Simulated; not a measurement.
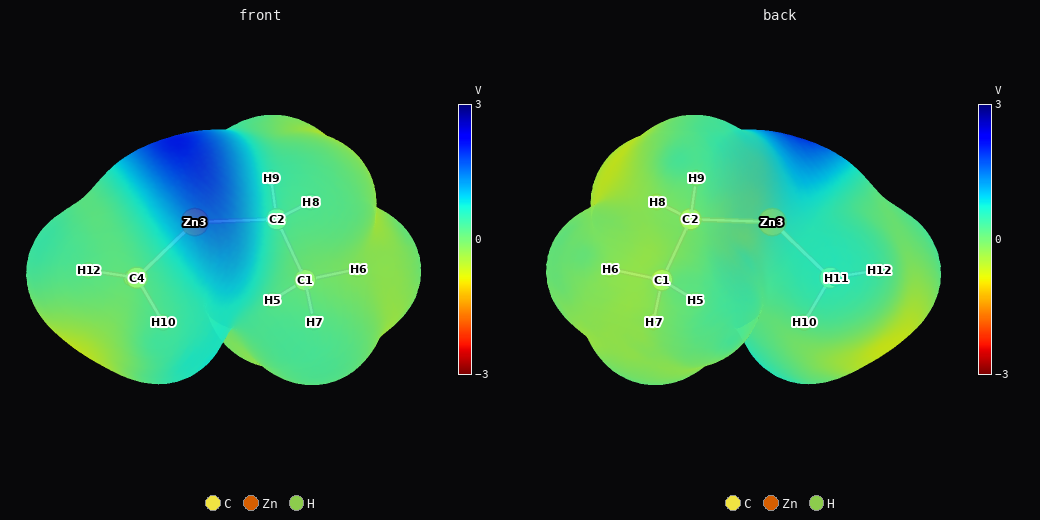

Figure. C3H8Zn (SMILES C[CH2][Zn][CH3]). The molecular electrostatic potential painted on the density surface at 0.002 e/bohr³, seen from the front and from behind; red is negative and blue positive.

Computed with SCF r2SCAN, Gaussian basis.

The calculation's input:

```
crystal:
  periodic: [false, false, false]
  atoms:
    - { symbol: C, position_ang: [-0.8984, 1.2244, 0.287] }
    - { symbol: C, position_ang: [-0.4906, 0.0592, 1.0702] }
    - { symbol: Zn, position_ang: [0.7953, -1.0563, 0.4435] }
    - { symbol: C, position_ang: [1.2945, -1.206, -1.0725] }
    - { symbol: H, position_ang: [-1.3367, 0.9311, -0.7267] }
    - { symbol: H, position_ang: [-1.7468, 1.8212, 0.8269] }
    - { symbol: H, position_ang: [-0.0627, 1.9571, 0.1157] }
    - { symbol: H, position_ang: [-0.0479, 0.4017, 2.0485] }
    - { symbol: H, position_ang: [-1.3314, -0.6198, 1.2693] }
    - { symbol: H, position_ang: [1.636, -0.2105, -1.2694] }
    - { symbol: H, position_ang: [0.2814, -1.3728, -1.6339] }
    - { symbol: H, position_ang: [1.9843, -1.9844, -1.3247] }
basis:
  gaussian:
    orbitals: def2-SVPD
hamiltonian:
  xc: r2scan
output:
  orbitals: {}
```

Run with:

```sh
python run_energy.py
```

Where is the surface potential most negative and most positive?

The most negative region (about −0.7 V) lies over C2 and C4, the most positive (about +2.1 V) over Zn3.

Run time: the run behind this (12 atoms in its input) took 5.7 s on one thread of Intel Xeon 6975P-C (Granite Rapids). The host was shared, so the time is rough. The program was a development build.
